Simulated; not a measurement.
Molecular dynamics, with input and output: SiNH$_{6}$F (part 1 of 5)

System: SiNH$_{6}$F.
Method: RKS PBE0/def2-SVP.

It belongs to a series of runs on one base structure; here: dynamics from the highest image of the converged band. Figures and captions count atoms from 1; the log counts them from 0 in places.

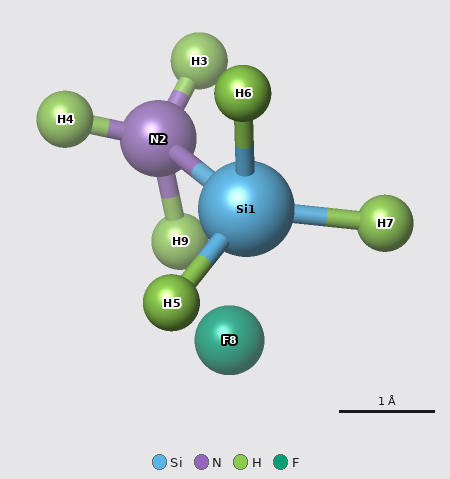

*The starting structure (ball-and-stick view, seen at a tilt; atoms are numbered from 1 in the order of the input).*

Bond lengths as drawn: H–N 1.02 to 1.20 Å, H–Si 1.49 to 1.52 Å and N–Si 1.88 Å.

The input:
```yaml
crystal:
  periodic: [false, false, false]
  atoms:
    - { symbol: Si, position_ang: [0.073765, -0.094063, 0.107459] }
    - { symbol: "N", position_ang: [0.113235, -0.175316, 1.984566] }
    - { symbol: H, position_ang: [-0.796881, -0.221179, 2.440622] }
    - { symbol: H, position_ang: [0.667578, 0.559121, 2.423359] }
    - { symbol: H, position_ang: [1.377403, 0.268675, -0.507435] }
    - { symbol: H, position_ang: [-0.70715, 1.201145, -0.034493] }
    - { symbol: H, position_ang: [-0.853193, -1.076269, -0.512991] }
    - { symbol: F, position_ang: [1.091342, -1.789316, 0.75308] }
    - { symbol: H, position_ang: [0.6949, -1.192998, 1.745131] }
basis:
  gaussian: { orbitals: def2-SVP }
hamiltonian:
  xc: pbe0
md:
  timestep: 0.5
  n_steps: 200
  ensemble: nve
  temperature: 300.0
  initial_velocities: maxwell_boltzmann
  seed: 7476
```

Run on 1 thread of AMD EPYC (Zen 5), 32 GiB of memory available, shared host.

Launched with:
```bash
dft run input.yaml --threads 1 --pin off --max-ram 2048MiB --backend cpu --events-out ev --progress --plain --runs-dir out
```

Output:
```
Engine: dft, x86_64-unknown-linux-gnu
Functional definition: PBE0
  parameter a = 0.25
  parameter kappa = 0.804
  parameter beta = 0.06672455060314922
  exchange = (1 - a)*pbe_x(kappa = kappa, mu = beta*pi^2/3) + a*exact_x
  correlation = pbe_c(beta = beta)
801 factors; integrals over basis functions are off by at most 4.1e-4 eV
mean field evaluation 1: about -12164.8316 eV, gradient 4.7e1 eV
mean field evaluation 2: about -12162.5283 eV, gradient 5.8e1 eV
mean field evaluation 4: about -12168.7207 eV, gradient 1.5e0 eV
mean field evaluation 8: about -12168.7324 eV, gradient 1.1e-2 eV
mean field -12168.73240155 eV, -447.1926674938 hartree, gradient 3.8e-5 eV, S^2 0.000000; 0 other end points of the search recorded, 0 dependent functions left out
the calculation of the forces begins
reference -12168.73242444 eV, -447.1926683349 hartree; 18, 18 occupied and 58, 58 virtual orbitals, 801 factors
md step     0: t =     0.00 fs  T =   300.0 K  F+E_penalty+E_count = -12168.73240155 eV  E_kin = 0.271446 eV  conserved = -12168.46095555 eV  (22 SCF iters)
these checks for a lower state are left out or cut short: starts, cluster_reference, orbital_swaps, neighbouring_geometries, increment
801 factors; integrals over basis functions are off by at most 4.2e-4 eV
mean field evaluation 16: about -12168.7280 eV, gradient 8.2e-2 eV
mean field -12168.72806073 eV, -447.1925079715 hartree, gradient 6.4e-6 eV, S^2 0.000000; 0 other end points of the search recorded, 0 dependent functions left out
the calculation of the forces begins
reference -12168.72808367 eV, -447.1925088148 hartree; 18, 18 occupied and 58, 58 virtual orbitals, 801 factors
md step     1: t =     0.50 fs  T =   295.3 K  F+E_penalty+E_count = -12168.72806073 eV  E_kin = 0.267217 eV  conserved = -12168.46084335 eV  (26 SCF iters)
[... from here on the SCF iterations and repeated set-up lines of each step are left out, up to the last step ...]
md step     2: t =     1.00 fs  T =   283.4 K  F+E_penalty+E_count = -12168.71708224 eV  E_kin = 0.256456 eV  conserved = -12168.46062586 eV  (27 SCF iters)
md step     3: t =     1.50 fs  T =   267.9 K  F+E_penalty+E_count = -12168.70276418 eV  E_kin = 0.242380 eV  conserved = -12168.46038412 eV  (27 SCF iters)
md step     4: t =     2.00 fs  T =   252.7 K  F+E_penalty+E_count = -12168.68883765 eV  E_kin = 0.228642 eV  conserved = -12168.46019595 eV  (27 SCF iters)
md step     5: t =     2.50 fs  T =   241.1 K  F+E_penalty+E_count = -12168.67823623 eV  E_kin = 0.218124 eV  conserved = -12168.46011242 eV  (27 SCF iters)
md step     6: t =     3.00 fs  T =   234.4 K  F+E_penalty+E_count = -12168.67227784 eV  E_kin = 0.212131 eV  conserved = -12168.46014692 eV  (27 SCF iters)
md step     7: t =     3.50 fs  T =   232.3 K  F+E_penalty+E_count = -12168.67044679 eV  E_kin = 0.210171 eV  conserved = -12168.46027624 eV  (27 SCF iters)
md step     8: t =     4.00 fs  T =   232.4 K  F+E_penalty+E_count = -12168.67076709 eV  E_kin = 0.210317 eV  conserved = -12168.46045016 eV  (27 SCF iters)
md step     9: t =     4.50 fs  T =   232.1 K  F+E_penalty+E_count = -12168.67061097 eV  E_kin = 0.210005 eV  conserved = -12168.46060611 eV  (27 SCF iters)
md step    10: t =     5.00 fs  T =   228.8 K  F+E_penalty+E_count = -12168.66770056 eV  E_kin = 0.207014 eV  conserved = -12168.46068669 eV  (28 SCF iters)
md step    11: t =     5.50 fs  T =   221.4 K  F+E_penalty+E_count = -12168.66100852 eV  E_kin = 0.200348 eV  conserved = -12168.46066022 eV  (27 SCF iters)
md step    12: t =     6.00 fs  T =   210.7 K  F+E_penalty+E_count = -12168.65122705 eV  E_kin = 0.190689 eV  conserved = -12168.46053843 eV  (27 SCF iters)
md step    13: t =     6.50 fs  T =   199.1 K  F+E_penalty+E_count = -12168.64054333 eV  E_kin = 0.180167 eV  conserved = -12168.46037679 eV  (27 SCF iters)
md step    14: t =     7.00 fs  T =   189.5 K  F+E_penalty+E_count = -12168.63174683 eV  E_kin = 0.171501 eV  conserved = -12168.46024620 eV  (28 SCF iters)
md step    15: t =     7.50 fs  T =   184.5 K  F+E_penalty+E_count = -12168.62711249 eV  E_kin = 0.166921 eV  conserved = -12168.46019197 eV  (29 SCF iters)
md step    16: t =     8.00 fs  T =   185.1 K  F+E_penalty+E_count = -12168.62767006 eV  E_kin = 0.167454 eV  conserved = -12168.46021625 eV  (25 SCF iters)
md step    17: t =     8.50 fs  T =   191.0 K  F+E_penalty+E_count = -12168.63313381 eV  E_kin = 0.172839 eV  conserved = -12168.46029514 eV  (29 SCF iters)
md step    18: t =     9.00 fs  T =   201.0 K  F+E_penalty+E_count = -12168.64226865 eV  E_kin = 0.181867 eV  conserved = -12168.46040128 eV  (27 SCF iters)
md step    19: t =     9.50 fs  T =   213.1 K  F+E_penalty+E_count = -12168.65336277 eV  E_kin = 0.192857 eV  conserved = -12168.46050576 eV  (28 SCF iters)
md step    20: t =    10.00 fs  T =   225.6 K  F+E_penalty+E_count = -12168.66472810 eV  E_kin = 0.204153 eV  conserved = -12168.46057499 eV  (28 SCF iters)
md step    21: t =    10.50 fs  T =   237.2 K  F+E_penalty+E_count = -12168.67523155 eV  E_kin = 0.214648 eV  conserved = -12168.46058376 eV  (28 SCF iters)
md step    22: t =    11.00 fs  T =   247.7 K  F+E_penalty+E_count = -12168.68466229 eV  E_kin = 0.224126 eV  conserved = -12168.46053605 eV  (28 SCF iters)
md step    23: t =    11.50 fs  T =   257.7 K  F+E_penalty+E_count = -12168.69366665 eV  E_kin = 0.233202 eV  conserved = -12168.46046422 eV  (28 SCF iters)
md step    24: t =    12.00 fs  T =   268.4 K  F+E_penalty+E_count = -12168.70326304 eV  E_kin = 0.242855 eV  conserved = -12168.46040765 eV  (28 SCF iters)
md step    25: t =    12.50 fs  T =   280.6 K  F+E_penalty+E_count = -12168.71425834 eV  E_kin = 0.253870 eV  conserved = -12168.46038790 eV  (29 SCF iters)
md step    26: t =    13.00 fs  T =   294.6 K  F+E_penalty+E_count = -12168.72692610 eV  E_kin = 0.266526 eV  conserved = -12168.46040005 eV  (28 SCF iters)
md step    27: t =    13.50 fs  T =   310.2 K  F+E_penalty+E_count = -12168.74108372 eV  E_kin = 0.280664 eV  conserved = -12168.46041981 eV  (28 SCF iters)
md step    28: t =    14.00 fs  T =   327.2 K  F+E_penalty+E_count = -12168.75646306 eV  E_kin = 0.296044 eV  conserved = -12168.46041909 eV  (29 SCF iters)
md step    29: t =    14.50 fs  T =   345.6 K  F+E_penalty+E_count = -12168.77312913 eV  E_kin = 0.312744 eV  conserved = -12168.46038509 eV  (29 SCF iters)
md step    30: t =    15.00 fs  T =   366.2 K  F+E_penalty+E_count = -12168.79165334 eV  E_kin = 0.331317 eV  conserved = -12168.46033676 eV  (28 SCF iters)
md step    31: t =    15.50 fs  T =   389.6 K  F+E_penalty+E_count = -12168.81279967 eV  E_kin = 0.352474 eV  conserved = -12168.46032595 eV  (28 SCF iters)
md step    32: t =    16.00 fs  T =   415.9 K  F+E_penalty+E_count = -12168.83673175 eV  E_kin = 0.376322 eV  conserved = -12168.46040969 eV  (28 SCF iters)
md step    33: t =    16.50 fs  T =   443.8 K  F+E_penalty+E_count = -12168.86218636 eV  E_kin = 0.401589 eV  conserved = -12168.46059768 eV  (29 SCF iters)
md step    34: t =    17.00 fs  T =   470.3 K  F+E_penalty+E_count = -12168.88638029 eV  E_kin = 0.425563 eV  conserved = -12168.46081696 eV  (25 SCF iters)
md step    35: t =    17.50 fs  T =   492.0 K  F+E_penalty+E_count = -12168.90613401 eV  E_kin = 0.445194 eV  conserved = -12168.46093964 eV  (28 SCF iters)
md step    36: t =    18.00 fs  T =   507.2 K  F+E_penalty+E_count = -12168.91977088 eV  E_kin = 0.458900 eV  conserved = -12168.46087048 eV  (28 SCF iters)
md step    37: t =    18.50 fs  T =   517.1 K  F+E_penalty+E_count = -12168.92849417 eV  E_kin = 0.467865 eV  conserved = -12168.46062939 eV  (29 SCF iters)
md step    38: t =    19.00 fs  T =   525.7 K  F+E_penalty+E_count = -12168.93605183 eV  E_kin = 0.475699 eV  conserved = -12168.46035282 eV  (28 SCF iters)
md step    39: t =    19.50 fs  T =   537.7 K  F+E_penalty+E_count = -12168.94670000 eV  E_kin = 0.486500 eV  conserved = -12168.46019970 eV  (28 SCF iters)
md step    40: t =    20.00 fs  T =   555.4 K  F+E_penalty+E_count = -12168.96282463 eV  E_kin = 0.502581 eV  conserved = -12168.46024372 eV  (27 SCF iters)
md step    41: t =    20.50 fs  T =   578.4 K  F+E_penalty+E_count = -12168.98380185 eV  E_kin = 0.523362 eV  conserved = -12168.46044004 eV  (29 SCF iters)
md step    42: t =    21.00 fs  T =   603.4 K  F+E_penalty+E_count = -12169.00661607 eV  E_kin = 0.545937 eV  conserved = -12168.46067892 eV  (29 SCF iters)
md step    43: t =    21.50 fs  T =   626.3 K  F+E_penalty+E_count = -12169.02750975 eV  E_kin = 0.566652 eV  conserved = -12168.46085787 eV  (28 SCF iters)
md step    44: t =    22.00 fs  T =   644.0 K  F+E_penalty+E_count = -12169.04359662 eV  E_kin = 0.582677 eV  conserved = -12168.46092001 eV  (28 SCF iters)
md step    45: t =    22.50 fs  T =   655.3 K  F+E_penalty+E_count = -12169.05382290 eV  E_kin = 0.592971 eV  conserved = -12168.46085201 eV  (27 SCF iters)
md step    46: t =    23.00 fs  T =   661.5 K  F+E_penalty+E_count = -12169.05921896 eV  E_kin = 0.598544 eV  conserved = -12168.46067536 eV  (27 SCF iters)
md step    47: t =    23.50 fs  T =   665.5 K  F+E_penalty+E_count = -12169.06258347 eV  E_kin = 0.602147 eV  conserved = -12168.46043665 eV  (28 SCF iters)
md step    48: t =    24.00 fs  T =   671.4 K  F+E_penalty+E_count = -12169.06772367 eV  E_kin = 0.607517 eV  conserved = -12168.46020682 eV  (29 SCF iters)
md step    49: t =    24.50 fs  T =   683.3 K  F+E_penalty+E_count = -12169.07829890 eV  E_kin = 0.618225 eV  conserved = -12168.46007436 eV  (28 SCF iters)
md step    50: t =    25.00 fs  T =   703.2 K  F+E_penalty+E_count = -12169.09641645 eV  E_kin = 0.636297 eV  conserved = -12168.46011932 eV  (27 SCF iters)
md step    51: t =    25.50 fs  T =   730.6 K  F+E_penalty+E_count = -12169.12140933 eV  E_kin = 0.661040 eV  conserved = -12168.46036897 eV  (27 SCF iters)
md step    52: t =    26.00 fs  T =   761.2 K  F+E_penalty+E_count = -12169.14947043 eV  E_kin = 0.688711 eV  conserved = -12168.46075922 eV  (25 SCF iters)
md step    53: t =    26.50 fs  T =   788.6 K  F+E_penalty+E_count = -12169.17469596 eV  E_kin = 0.713559 eV  conserved = -12168.46113651 eV  (27 SCF iters)
md step    54: t =    27.00 fs  T =   807.0 K  F+E_penalty+E_count = -12169.19146305 eV  E_kin = 0.730145 eV  conserved = -12168.46131777 eV  (27 SCF iters)
md step    55: t =    27.50 fs  T =   813.4 K  F+E_penalty+E_count = -12169.19718391 eV  E_kin = 0.735988 eV  conserved = -12168.46119609 eV  (27 SCF iters)
md step    56: t =    28.00 fs  T =   810.1 K  F+E_penalty+E_count = -12169.19385394 eV  E_kin = 0.733022 eV  conserved = -12168.46083181 eV  (27 SCF iters)
md step    57: t =    28.50 fs  T =   803.1 K  F+E_penalty+E_count = -12169.18708036 eV  E_kin = 0.726632 eV  conserved = -12168.46044882 eV  (27 SCF iters)
md step    58: t =    29.00 fs  T =   798.4 K  F+E_penalty+E_count = -12169.18272952 eV  E_kin = 0.722432 eV  conserved = -12168.46029717 eV  (27 SCF iters)
md step    59: t =    29.50 fs  T =   798.8 K  F+E_penalty+E_count = -12169.18323511 eV  E_kin = 0.722761 eV  conserved = -12168.46047404 eV  (27 SCF iters)
md step    60: t =    30.00 fs  T =   801.6 K  F+E_penalty+E_count = -12169.18614043 eV  E_kin = 0.725274 eV  conserved = -12168.46086597 eV  (27 SCF iters)
md step    61: t =    30.50 fs  T =   800.7 K  F+E_penalty+E_count = -12169.18572533 eV  E_kin = 0.724472 eV  conserved = -12168.46125331 eV  (27 SCF iters)
md step    62: t =    31.00 fs  T =   790.0 K  F+E_penalty+E_count = -12169.17625825 eV  E_kin = 0.714800 eV  conserved = -12168.46145776 eV  (27 SCF iters)
md step    63: t =    31.50 fs  T =   766.3 K  F+E_penalty+E_count = -12169.15473673 eV  E_kin = 0.693324 eV  conserved = -12168.46141260 eV  (24 SCF iters)
md step    64: t =    32.00 fs  T =   730.4 K  F+E_penalty+E_count = -12169.12199988 eV  E_kin = 0.660851 eV  conserved = -12168.46114886 eV  (24 SCF iters)
md step    65: t =    32.50 fs  T =   686.9 K  F+E_penalty+E_count = -12169.08231294 eV  E_kin = 0.621559 eV  conserved = -12168.46075402 eV  (24 SCF iters)
md step    66: t =    33.00 fs  T =   642.9 K  F+E_penalty+E_count = -12169.04200982 eV  E_kin = 0.581670 eV  conserved = -12168.46033968 eV  (24 SCF iters)
md step    67: t =    33.50 fs  T =   605.3 K  F+E_penalty+E_count = -12169.00771105 eV  E_kin = 0.547693 eV  conserved = -12168.46001848 eV  (24 SCF iters)
md step    68: t =    34.00 fs  T =   579.8 K  F+E_penalty+E_count = -12168.98450271 eV  E_kin = 0.524619 eV  conserved = -12168.45988420 eV  (24 SCF iters)
md step    69: t =    34.50 fs  T =   568.6 K  F+E_penalty+E_count = -12168.97446065 eV  E_kin = 0.514480 eV  conserved = -12168.45998048 eV  (24 SCF iters)
md step    70: t =    35.00 fs  T =   570.0 K  F+E_penalty+E_count = -12168.97599592 eV  E_kin = 0.515721 eV  conserved = -12168.46027537 eV  (24 SCF iters)
md step    71: t =    35.50 fs  T =   578.8 K  F+E_penalty+E_count = -12168.98440551 eV  E_kin = 0.523749 eV  conserved = -12168.46065649 eV  (24 SCF iters)
md step    72: t =    36.00 fs  T =   588.8 K  F+E_penalty+E_count = -12168.99367668 eV  E_kin = 0.532719 eV  conserved = -12168.46095809 eV  (24 SCF iters)
md step    73: t =    36.50 fs  T =   594.7 K  F+E_penalty+E_count = -12168.99908839 eV  E_kin = 0.538067 eV  conserved = -12168.46102120 eV  (23 SCF iters)
md step    74: t =    37.00 fs  T =   595.6 K  F+E_penalty+E_count = -12168.99964491 eV  E_kin = 0.538868 eV  conserved = -12168.46077707 eV  (24 SCF iters)
md step    75: t =    37.50 fs  T =   595.4 K  F+E_penalty+E_count = -12168.99905884 eV  E_kin = 0.538741 eV  conserved = -12168.46031827 eV  (23 SCF iters)
md step    76: t =    38.00 fs  T =   601.6 K  F+E_penalty+E_count = -12169.00426688 eV  E_kin = 0.544378 eV  conserved = -12168.45988906 eV  (24 SCF iters)
md step    77: t =    38.50 fs  T =   621.1 K  F+E_penalty+E_count = -12169.02171957 eV  E_kin = 0.561968 eV  conserved = -12168.45975201 eV  (24 SCF iters)
md step    78: t =    39.00 fs  T =   655.9 K  F+E_penalty+E_count = -12169.05346039 eV  E_kin = 0.593454 eV  conserved = -12168.46000606 eV  (23 SCF iters)
md step    79: t =    39.50 fs  T =   701.9 K  F+E_penalty+E_count = -12169.09562568 eV  E_kin = 0.635104 eV  conserved = -12168.46052130 eV  (23 SCF iters)
md step    80: t =    40.00 fs  T =   750.8 K  F+E_penalty+E_count = -12169.14034357 eV  E_kin = 0.679301 eV  conserved = -12168.46104214 eV  (24 SCF iters)
md step    81: t =    40.50 fs  T =   793.7 K  F+E_penalty+E_count = -12169.17954728 eV  E_kin = 0.718192 eV  conserved = -12168.46135539 eV  (22 SCF iters)
md step    82: t =    41.00 fs  T =   825.4 K  F+E_penalty+E_count = -12169.20826413 eV  E_kin = 0.746883 eV  conserved = -12168.46138104 eV  (23 SCF iters)
md step    83: t =    41.50 fs  T =   845.2 K  F+E_penalty+E_count = -12169.22595198 eV  E_kin = 0.764790 eV  conserved = -12168.46116235 eV  (26 SCF iters)
md step    84: t =    42.00 fs  T =   856.6 K  F+E_penalty+E_count = -12169.23591251 eV  E_kin = 0.775099 eV  conserved = -12168.46081345 eV  (27 SCF iters)
md step    85: t =    42.50 fs  T =   865.4 K  F+E_penalty+E_count = -12169.24353551 eV  E_kin = 0.783066 eV  conserved = -12168.46046967 eV  (27 SCF iters)
md step    86: t =    43.00 fs  T =   877.4 K  F+E_penalty+E_count = -12169.25415697 eV  E_kin = 0.793905 eV  conserved = -12168.46025162 eV  (27 SCF iters)
md step    87: t =    43.50 fs  T =   896.2 K  F+E_penalty+E_count = -12169.27113395 eV  E_kin = 0.810895 eV  conserved = -12168.46023851 eV  (27 SCF iters)
md step    88: t =    44.00 fs  T =   921.9 K  F+E_penalty+E_count = -12169.29460627 eV  E_kin = 0.834163 eV  conserved = -12168.46044324 eV  (27 SCF iters)
md step    89: t =    44.50 fs  T =   951.0 K  F+E_penalty+E_count = -12169.32131192 eV  E_kin = 0.860508 eV  conserved = -12168.46080368 eV  (27 SCF iters)
md step    90: t =    45.00 fs  T =   977.4 K  F+E_penalty+E_count = -12169.34560069 eV  E_kin = 0.884409 eV  conserved = -12168.46119159 eV  (27 SCF iters)
md step    91: t =    45.50 fs  T =   994.7 K  F+E_penalty+E_count = -12169.36148935 eV  E_kin = 0.900047 eV  conserved = -12168.46144269 eV  (27 SCF iters)
md step    92: t =    46.00 fs  T =   998.9 K  F+E_penalty+E_count = -12169.36523641 eV  E_kin = 0.903822 eV  conserved = -12168.46141432 eV  (24 SCF iters)
md step    93: t =    46.50 fs  T =   990.7 K  F+E_penalty+E_count = -12169.35748389 eV  E_kin = 0.896414 eV  conserved = -12168.46107034 eV  (27 SCF iters)
md step    94: t =    47.00 fs  T =   976.0 K  F+E_penalty+E_count = -12169.34368995 eV  E_kin = 0.883144 eV  conserved = -12168.46054571 eV  (27 SCF iters)
md step    95: t =    47.50 fs  T =   963.6 K  F+E_penalty+E_count = -12169.33195760 eV  E_kin = 0.871844 eV  conserved = -12168.46011322 eV  (27 SCF iters)
md step    96: t =    48.00 fs  T =   960.3 K  F+E_penalty+E_count = -12169.32887640 eV  E_kin = 0.868855 eV  conserved = -12168.46002153 eV  (27 SCF iters)
md step    97: t =    48.50 fs  T =   967.6 K  F+E_penalty+E_count = -12169.33580652 eV  E_kin = 0.875490 eV  conserved = -12168.46031646 eV  (27 SCF iters)
md step    98: t =    49.00 fs  T =   980.7 K  F+E_penalty+E_count = -12169.34817650 eV  E_kin = 0.887359 eV  conserved = -12168.46081748 eV  (28 SCF iters)
md step    99: t =    49.50 fs  T =   991.3 K  F+E_penalty+E_count = -12169.35819106 eV  E_kin = 0.896936 eV  conserved = -12168.46125524 eV  (28 SCF iters)
md step   100: t =    50.00 fs  T =   992.0 K  F+E_penalty+E_count = -12169.35896881 eV  E_kin = 0.897541 eV  conserved = -12168.46142791 eV  (27 SCF iters)
md step   101: t =    50.50 fs  T =   979.7 K  F+E_penalty+E_count = -12169.34769130 eV  E_kin = 0.886412 eV  conserved = -12168.46127908 eV  (27 SCF iters)
md step   102: t =    51.00 fs  T =   956.7 K  F+E_penalty+E_count = -12169.32653425 eV  E_kin = 0.865640 eV  conserved = -12168.46089386 eV  (27 SCF iters)
md step   103: t =    51.50 fs  T =   929.5 K  F+E_penalty+E_count = -12169.30146504 eV  E_kin = 0.841038 eV  conserved = -12168.46042706 eV  (27 SCF iters)
md step   104: t =    52.00 fs  T =   906.0 K  F+E_penalty+E_count = -12169.27978732 eV  E_kin = 0.819736 eV  conserved = -12168.46005168 eV  (27 SCF iters)
md step   105: t =    52.50 fs  T =   892.5 K  F+E_penalty+E_count = -12169.26740686 eV  E_kin = 0.807510 eV  conserved = -12168.45989671 eV  (28 SCF iters)
md step   106: t =    53.00 fs  T =   891.6 K  F+E_penalty+E_count = -12169.26678296 eV  E_kin = 0.806776 eV  conserved = -12168.46000716 eV  (27 SCF iters)
md step   107: t =    53.50 fs  T =   901.7 K  F+E_penalty+E_count = -12169.27620807 eV  E_kin = 0.815874 eV  conserved = -12168.46033437 eV  (28 SCF iters)
md step   108: t =    54.00 fs  T =   917.1 K  F+E_penalty+E_count = -12169.29058703 eV  E_kin = 0.829834 eV  conserved = -12168.46075344 eV  (27 SCF iters)
md step   109: t =    54.50 fs  T =   930.9 K  F+E_penalty+E_count = -12169.30343861 eV  E_kin = 0.842341 eV  conserved = -12168.46109786 eV  (27 SCF iters)
md step   110: t =    55.00 fs  T =   937.6 K  F+E_penalty+E_count = -12169.30954791 eV  E_kin = 0.848342 eV  conserved = -12168.46120573 eV  (25 SCF iters)
md step   111: t =    55.50 fs  T =   935.5 K  F+E_penalty+E_count = -12169.30747127 eV  E_kin = 0.846481 eV  conserved = -12168.46099058 eV  (27 SCF iters)
```

Timing: the PBE0/def2-SVP dynamics run behind this (9 atoms in its input) took 3.3 min of wall time on one thread of AMD EPYC 9R45 (Zen 5). The machine was shared, so the time is rough. The program was a development build.
